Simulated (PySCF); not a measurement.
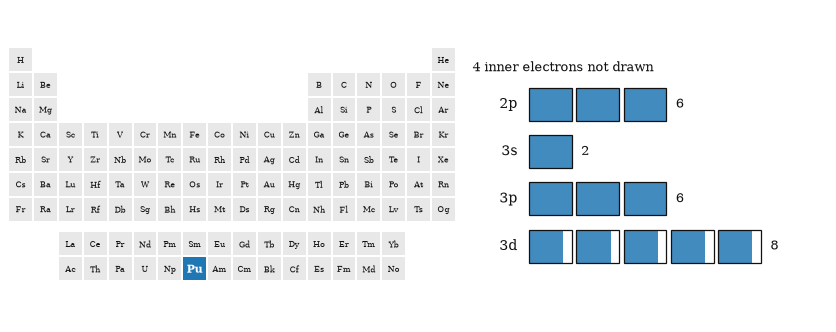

Left, the place of plutonium in the periodic table; right, the outer shells of the nominal configuration: a box for each of the 2l + 1 orbitals, shaded by the share of the shell that is filled, with the electron count at the right.

## Atomic calculation for Pu⁶⁸⁺

Pu⁶⁸⁺, configuration 1s2 2s2 2p6 3s2 3p6 3d8, multiplicity 3. Computed at this level: unrestricted PBE, even-tempered 16s10p7d4f3g, non-relativistic, point nucleus (PySCF).

## Summary

- outcome: converged
- total energy: −22560.9528 hartree
- kinetic energy: 22563.5039 hartree
- ⟨S²⟩: 2.000
- ⟨L²⟩: 12.00
- SCF iterations: 4
- hardware: 1 CPU thread, shared host
- CPU time: 2.3 s (integrals apart)

## Notes

Relativity is left out, which matters for an atom this heavy.

## Input
```python
from pyscf import gto, scf, dft, mp, cc
mol = gto.M(atom="Pu 0 0 0", charge=68, spin=2, symmetry="D2h",
            basis=gto.etbs([(0, 16, 21, 2.5), (1, 10, 28, 2.5), (2, 7, 28, 2.5), (3, 4, 110, 2.7), (4, 3, 160, 2.7)]))
mf = dft.UKS(mol, xc="PBE")
mf.irrep_nelec = {'Ag': (5, 3), 'B1g': (1, 1), 'B2g': (1, 1), 'B3g': (1, 1), 'B1u': (2, 2), 'B2u': (2, 2), 'B3u': (2, 2)}
mf.kernel()
```

The script is an equivalent of what the driver set up; the driver started from orbitals of its own, so the log can be shorter than this script's would be, and it computed the properties (radii, ⟨L²⟩, response) afterwards. It held the occupations shell by shell, which the script's counts by irreducible representation don't always enforce.

## Log (extracts)
```
damping factor = 0
level_shift factor = 0
DIIS = <class 'pyscf.scf.diis.CDIIS'>
diis_start_cycle = 1
diis_space = 10
diis_damp = 0
SCF conv_tol = 1e-09
SCF conv_tol_grad = None
number electrons alpha = 14  beta = 12
XC functionals = PBE
    J. P. Perdew, K. Burke, and M. Ernzerhof.,  Phys. Rev. Lett. 77, 3865 (1996)
    J. P. Perdew, K. Burke, and M. Ernzerhof.,  Phys. Rev. Lett. 78, 1396 (1997)
    J. P. Perdew, K. Burke, and M. Ernzerhof.,  Phys. Rev. Lett. 77, 3865 (1996)
    J. P. Perdew, K. Burke, and M. Ernzerhof.,  Phys. Rev. Lett. 78, 1396 (1997)
cycle= 1 E= -22560.9527671331  delta_E= -0.0109  |g|= 0.0139  |ddm|= 0.0402
cycle= 2 E= -22560.9527674717  delta_E= -3.39e-07  |g|= 0.000716  |ddm|= 0.00022
cycle= 3 E= -22560.9527674736  delta_E= -1.9e-09  |g|= 7.82e-05  |ddm|= 1.12e-05
cycle= 4 E= -22560.9527674736  delta_E=    0  |g|= 3.31e-07  |ddm|= 9.28e-07
converged SCF energy = -22560.9527674736  <S^2> = 2.0000141  2S+1 = 3.0000094
```

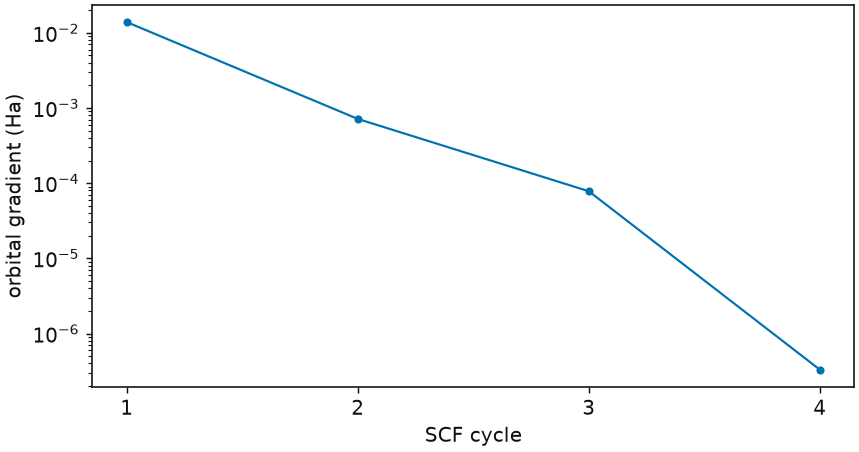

Convergence: orbital gradient against the SCF cycle. The residual falls at every step. It goes from 0.014 to 3.3×10⁻⁷ in 4 steps.

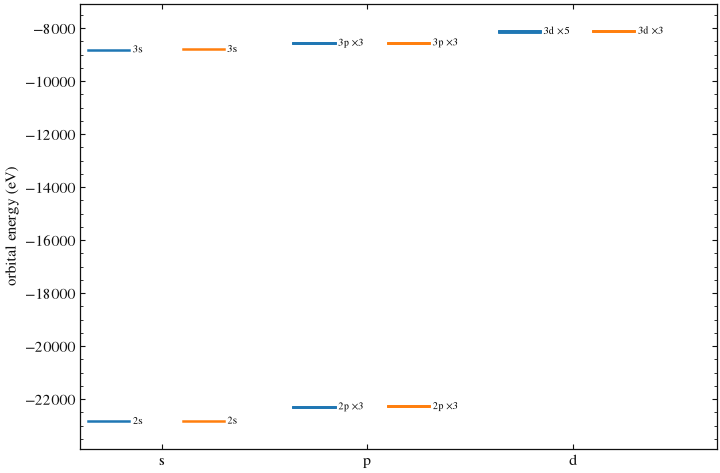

Orbital energies of the mean field, from the top down to −22.84 keV, by angular momentum, α spin at the left of each column and β at the right; ×n counts the orbitals under one label. The highest filled orbital is 3d β at −8110 eV, the lowest empty one d β at −8100 eV.
